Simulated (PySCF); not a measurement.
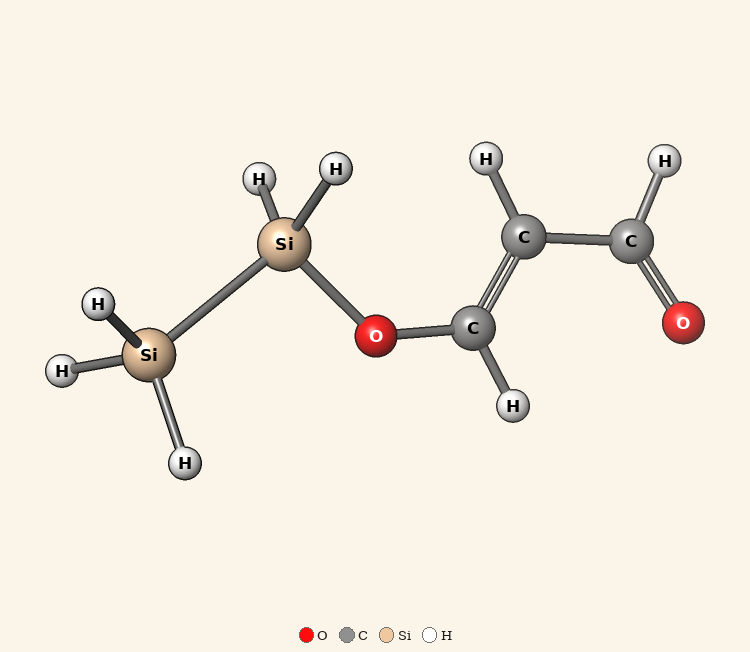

Rendered structure (ball-and-stick style).

The geometry was computed by an optimisation with GFN2-xTB. No frequency run is at hand to confirm it as a minimum.

Count the atoms of each element.

Answer. C₃H₈O₂Si₂, 15 atoms: 3 carbon, 8 hydrogen, 2 oxygen and 2 silicon.

Does it have rings?

Answer. It has no ring.

How many bonds of each kind are drawn?

Answer. 5 Si–H, 3 C–H, 2 C–O, 2 C–C, 1 O–Si, 1 Si–Si.

Name some functional groups or characteristic bonds that it holds.

Answer. Among them: aldehyde, alkene, Si–H bond, Si–O bond.

The TDDFT B3LYP/def2-SVPD run behind this (15 atoms in its input) took 71 s on one thread of Arm Neoverse N1, with a peak memory of 0.86 GiB. The host was shared, so the time is rough.
